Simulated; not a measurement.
# Bond angles in 63B₂O₃–37K₂O (mol %) glass

A 63B₂O₃–37K₂O (mol %) glass at 2.09 g/cm³. 128 atoms were held at 3000 K as a melt, then quenched to 300 K at 50 K/ps, with Guillot and Sator's pair potential (2007) with the boron terms of Wang and co-workers (2018). After that the atoms were relaxed with PBE in the fixed cell.

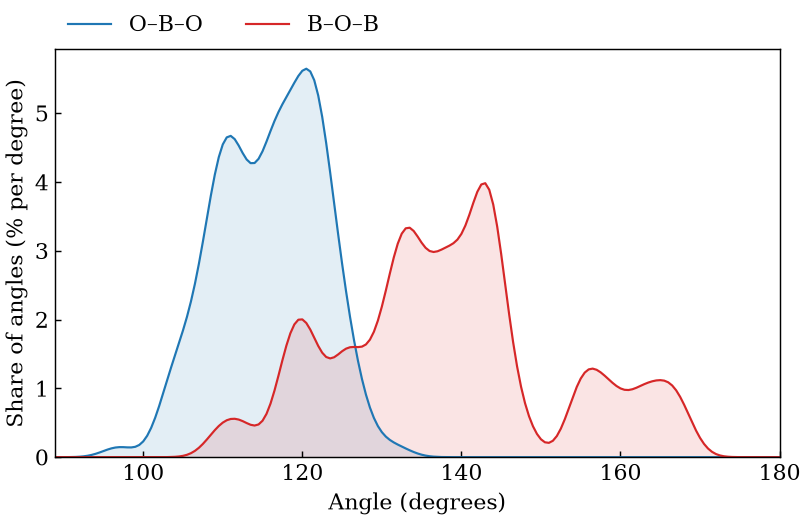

The O–B–O angles average 115.8° with a standard deviation of 6.4°; 29 of the 38 B atoms have three neighbours and 9 four, counted to 2.0 Å. The B–O–B angles average 138.1° with a standard deviation of 13.8°. The curves are smoothed by 2°.

Unless a measurement is named, the values are calculated.

Run time: 11 min on 4 threads of Intel Xeon Platinum 8375C at 2.90GHz (Ice Lake), shared host (relaxation of atoms, PBE, K11B19O34, 128 atoms, k-mesh 1×1×1, cutoff 420 eV).
